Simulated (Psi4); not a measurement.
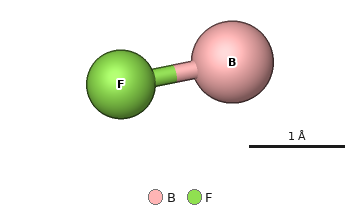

Fig. 1: The structure (ball-and-stick view, seen at a tilt).

# Frequency calculation, with input and output: BF (part 1 of 2)

The run: frequency calculation of BF (13768-60-0). Method and program: HF/6-311+G**, RHF (Psi4 1.11).

The geometry was optimised with hf/6-311+G**.

Input file (input.inp)
```
memory 1.6 GB

molecule mol {
  B      0.000000     0.000000    -0.006497
  F      0.000000     0.000000     1.248155
  symmetry c1
}

set {
  puream true
  scf_type pk
  df_basis_scf cc-pvdz-jkfit
  rotational_symmetry_number 1
}

e, wfn = freq("hf/6-311+G**", return_wfn=True)
```

Launch command:
```bash
psi4 input.inp input.out -n 1
```

Output
```
Psi4 1.11 release

gradient() will perform analytic gradient computation.

   => Loading Basis Set <=

    Name: 6-311+G**
    Role: ORBITAL
    Keyword: BASIS

         ---------------------------------------------------------
                                   SCF
                              RHF Reference
                        1 Threads,   1525 MiB Core
         ---------------------------------------------------------

  ==> Geometry <==

    Molecular point group: c1
    Full point group: C_inf_v

    Geometry (in Angstrom), charge = 0, multiplicity = 1:

       Center              X                  Y                   Z               Mass
    ------------   -----------------  -----------------  -----------------  -----------------
         B            0.000000000000     0.000000000000    -0.794342044041    11.009305360000
         F            0.000000000000     0.000000000000     0.460309955959    18.998403162730

  Running in c1 symmetry.

  Rotational constants: A = ************  B =      1.53641  C =      1.53641 [cm^-1]
  Rotational constants: A = ************  B =  46060.26670  C =  46060.26670 [MHz]
  Nuclear repulsion =   18.979744566740418

  Charge       = 0
  Multiplicity = 1
  Electrons    = 14
  Nalpha       = 7
  Nbeta        = 7

  ==> Algorithm <==

  SCF Algorithm Type is PK.
  DIIS enabled.
  MOM disabled.
  Fractional occupation disabled.
  Guess Type is SAD.
  Energy threshold   = 1.00e-08
  Density threshold  = 1.00e-08
  Integral threshold = 1.00e-12

  ==> Primary Basis <==

  Basis Set: 6-311+G**
    Blend: 6-311+G**
    Number of shells: 20
    Number of basis functions: 44
    Number of Cartesian functions: 46
    Spherical Harmonics?: true
    Max angular momentum: 2

  ==> Integral Setup <==

  Using in-core PK algorithm.
   Calculation information:
      Number of atoms:                   2
      Number of AO shells:              20
      Number of primitives:             38
      Number of atomic orbitals:        46
      Number of basis functions:        44

      Integral cutoff                 1.00e-12
      Number of threads:                 1

  Performing in-core PK
  Using 981090 doubles for integral storage.
  We computed 22155 shell quartets total.
  Whereas there are 22155 unique shell quartets.

  ==> DiskJK: Disk-Based J/K Matrices <==

    J tasked:                  Yes
    K tasked:                  Yes
    wK tasked:                  No
    Memory [MiB]:             1144
    Schwarz Cutoff:          1E-12

  Minimum eigenvalue in the overlap matrix is 1.6915115334E-03.
  Reciprocal condition number of the overlap matrix is 3.7731750050E-04.
    Using symmetric orthogonalization.

  ==> Pre-Iterations <==

  SCF Guess: Superposition of Atomic Densities via on-the-fly atomic UHF (no occupation information).

   -------------------------
    Irrep   Nso     Nmo
   -------------------------
     A         44      44
   -------------------------
    Total      44      44
   -------------------------

  ==> Iterations <==

                        Total Energy        Delta E     RMS |[F,P]|

   @RHF iter SAD:  -123.39728056612122   -1.23397e+02   0.00000e+00
   @RHF iter   1:  -124.11953344669823   -7.22253e-01   5.73149e-03 ADIIS/DIIS
   @RHF iter   2:  -124.13162795383796   -1.20945e-02   3.80545e-03 ADIIS/DIIS
   @RHF iter   3:  -124.13909276795071   -7.46481e-03   2.84737e-04 ADIIS/DIIS
   @RHF iter   4:  -124.13918022593163   -8.74580e-05   4.14074e-05 DIIS
   @RHF iter   5:  -124.13918352862632   -3.30269e-06   1.11897e-05 DIIS
   @RHF iter   6:  -124.13918380666763   -2.78041e-07   2.23778e-06 DIIS
   @RHF iter   7:  -124.13918381561888   -8.95125e-09   3.50519e-07 DIIS
   @RHF iter   8:  -124.13918381592599   -3.07111e-10   4.56220e-08 DIIS
   @RHF iter   9:  -124.13918381593348   -7.48912e-12   6.06788e-09 DIIS
  Energy and wave function converged.

  ==> Post-Iterations <==

    Orbital Energies [Eh]
    ---------------------

    Doubly Occupied:

       1A    -26.385127     2A     -7.715988     3A     -1.709682
       4A     -0.862512     5A     -0.750903     6A     -0.750903
       7A     -0.405792

    Virtual:

       8A      0.054187     9A      0.054187    10A      0.067589
      11A      0.087950    12A      0.146711    13A      0.146711
      14A      0.294404    15A      0.325449    16A      0.337136
      17A      0.337136    18A      0.501261    19A      0.528459
      20A      0.528459    21A      0.581299    22A      0.781053
      23A      1.011756    24A      1.011756    25A      1.181367
      26A      1.181367    27A      1.360500    28A      1.536127
      29A      1.536127    30A      1.704081    31A      2.077600
      32A      2.077600    33A      2.123435    34A      2.302665
      35A      4.147588    36A      4.147588    37A      4.386752
      38A      4.386752    39A      4.825785    40A      6.835700
      41A      6.835700    42A      6.982021    43A     15.222738
      44A     68.669315

    Final Occupation by Irrep:
              A
    DOCC [     7 ]
    NA   [     7 ]
    NB   [     7 ]

  @RHF Final Energy:  -124.13918381593348

   => Energetics <=

    Nuclear Repulsion Energy =             18.9797445667404183
    One-Electron Energy =                -209.0760433907388745
    Two-Electron Energy =                  65.9571150080649886
    Total Energy =                       -124.1391838159334782

Computation Completed

Properties will be evaluated at   0.000000,   0.000000,   0.000000 [a0]

Properties computed using the SCF density matrix

 Multipole Moments:

 ------------------------------------------------------------------------------------
     Multipole            Electronic (a.u.)      Nuclear  (a.u.)        Total (a.u.)
 ------------------------------------------------------------------------------------

 L = 1.  Multiply by 2.5417464519 to convert [e a0] to [Debye]
 Dipole X            :          0.0000000            0.0000000            0.0000000
 Dipole Y            :         -0.0000000            0.0000000           -0.0000000
 Dipole Z            :          0.0144540            0.3232932            0.3377472
 Magnitude           :                                                    0.3377472

 ------------------------------------------------------------------------------------

	total time  =          1 seconds =       0.02 minutes

         ------------------------------------------------------------
                                   SCF GRAD
         ------------------------------------------------------------

  ==> Geometry <==

    Molecular point group: c1
    Full point group: C_inf_v

    Geometry (in Angstrom), charge = 0, multiplicity = 1:

       Center              X                  Y                   Z               Mass
    ------------   -----------------  -----------------  -----------------  -----------------
         B            0.000000000000     0.000000000000    -0.794342044041    11.009305360000
         F            0.000000000000     0.000000000000     0.460309955959    18.998403162730

  Nuclear repulsion =   18.979744566740418

  ==> Basis Set <==

  Basis Set: 6-311+G**
    Blend: 6-311+G**
    Number of shells: 20
    Number of basis functions: 44
    Number of Cartesian functions: 46
    Spherical Harmonics?: true
    Max angular momentum: 2

  ==> DirectJKGrad: Integral-Direct SCF Gradients <==

    Gradient:                    1
    J tasked:                  Yes
    K tasked:                  Yes
    wK tasked:                  No
    Integrals threads:           1
    Schwarz Cutoff:          1E-12

  -Total Gradient:
     Atom            X                  Y                   Z
    ------   -----------------  -----------------  -----------------
       1       -0.000000000000     0.000000000000    -0.000154251034
       2        0.000000000000    -0.000000000000     0.000154251034

	total time  =          0 seconds =       0.00 minutes

  Based on options and gradient (rms=8.91E-05), recommend projecting translations and projecting rotations.
hessian() will perform analytic frequency computation.

   => Loading Basis Set <=

    Name: 6-311+G**
    Role: ORBITAL
    Keyword: BASIS

         ---------------------------------------------------------
                                   SCF
                              RHF Reference
                        1 Threads,   1525 MiB Core
         ---------------------------------------------------------

  ==> Geometry <==

    Molecular point group: c1
    Full point group: C_inf_v

    Geometry (in Angstrom), charge = 0, multiplicity = 1:

       Center              X                  Y                   Z               Mass
    ------------   -----------------  -----------------  -----------------  -----------------
         B            0.000000000000     0.000000000000    -0.794342044041    11.009305360000
         F            0.000000000000     0.000000000000     0.460309955959    18.998403162730

  Running in c1 symmetry.

  Rotational constants: A = ************  B =      1.53641  C =      1.53641 [cm^-1]
  Rotational constants: A = ************  B =  46060.26670  C =  46060.26670 [MHz]
  Nuclear repulsion =   18.979744566740418

  Charge       = 0
  Multiplicity = 1
  Electrons    = 14
  Nalpha       = 7
  Nbeta        = 7

  ==> Algorithm <==

  SCF Algorithm Type is PK.
  DIIS enabled.
  MOM disabled.
  Fractional occupation disabled.
  Guess Type is SAD.
  Energy threshold   = 1.00e-08
  Density threshold  = 1.00e-08
  Integral threshold = 1.00e-12

  ==> Primary Basis <==

  Basis Set: 6-311+G**
    Blend: 6-311+G**
    Number of shells: 20
    Number of basis functions: 44
    Number of Cartesian functions: 46
    Spherical Harmonics?: true
    Max angular momentum: 2

  ==> Integral Setup <==

  Using in-core PK algorithm.
   Calculation information:
      Number of atoms:                   2
      Number of AO shells:              20
      Number of primitives:             38
      Number of atomic orbitals:        46
      Number of basis functions:        44

      Integral cutoff                 1.00e-12
      Number of threads:                 1

  Performing in-core PK
  Using 981090 doubles for integral storage.
  We computed 22155 shell quartets total.
  Whereas there are 22155 unique shell quartets.

  ==> DiskJK: Disk-Based J/K Matrices <==

    J tasked:                  Yes
    K tasked:                  Yes
    wK tasked:                  No
    Memory [MiB]:             1144
    Schwarz Cutoff:          1E-12

  Minimum eigenvalue in the overlap matrix is 1.6915115334E-03.
  Reciprocal condition number of the overlap matrix is 3.7731750050E-04.
    Using symmetric orthogonalization.

  ==> Pre-Iterations <==

  SCF Guess: Superposition of Atomic Densities via on-the-fly atomic UHF (no occupation information).

   -------------------------
    Irrep   Nso     Nmo
   -------------------------
     A         44      44
   -------------------------
    Total      44      44
   -------------------------

  ==> Iterations <==

                        Total Energy        Delta E     RMS |[F,P]|

   @RHF iter SAD:  -123.39728056612122   -1.23397e+02   0.00000e+00
   @RHF iter   1:  -124.11953344669823   -7.22253e-01   5.73149e-03 ADIIS/DIIS
   @RHF iter   2:  -124.13162795383796   -1.20945e-02   3.80545e-03 ADIIS/DIIS
   @RHF iter   3:  -124.13909276795071   -7.46481e-03   2.84737e-04 ADIIS/DIIS
   @RHF iter   4:  -124.13918022593163   -8.74580e-05   4.14074e-05 DIIS
   @RHF iter   5:  -124.13918352862632   -3.30269e-06   1.11897e-05 DIIS
   @RHF iter   6:  -124.13918380666763   -2.78041e-07   2.23778e-06 DIIS
   @RHF iter   7:  -124.13918381561888   -8.95125e-09   3.50519e-07 DIIS
   @RHF iter   8:  -124.13918381592599   -3.07111e-10   4.56220e-08 DIIS
   @RHF iter   9:  -124.13918381593348   -7.48912e-12   6.06788e-09 DIIS
  Energy and wave function converged.

  ==> Post-Iterations <==

    Orbital Energies [Eh]
    ---------------------

    Doubly Occupied:

       1A    -26.385127     2A     -7.715988     3A     -1.709682
       4A     -0.862512     5A     -0.750903     6A     -0.750903
       7A     -0.405792

    Virtual:

       8A      0.054187     9A      0.054187    10A      0.067589
      11A      0.087950    12A      0.146711    13A      0.146711
      14A      0.294404    15A      0.325449    16A      0.337136
      17A      0.337136    18A      0.501261    19A      0.528459
      20A      0.528459    21A      0.581299    22A      0.781053
      23A      1.011756    24A      1.011756    25A      1.181367
      26A      1.181367    27A      1.360500    28A      1.536127
      29A      1.536127    30A      1.704081    31A      2.077600
      32A      2.077600    33A      2.123435    34A      2.302665
      35A      4.147588    36A      4.147588    37A      4.386752
      38A      4.386752    39A      4.825785    40A      6.835700
      41A      6.835700    42A      6.982021    43A     15.222738
      44A     68.669315

    Final Occupation by Irrep:
              A
    DOCC [     7 ]
    NA   [     7 ]
    NB   [     7 ]

  @RHF Final Energy:  -124.13918381593348

   => Energetics <=
```

Cost: the Psi4 run behind this (2 atoms in its input) took 3.6 s (wall time) on one thread of Intel Xeon Platinum 8488C (Sapphire Rapids). The host was shared, so the time is rough.
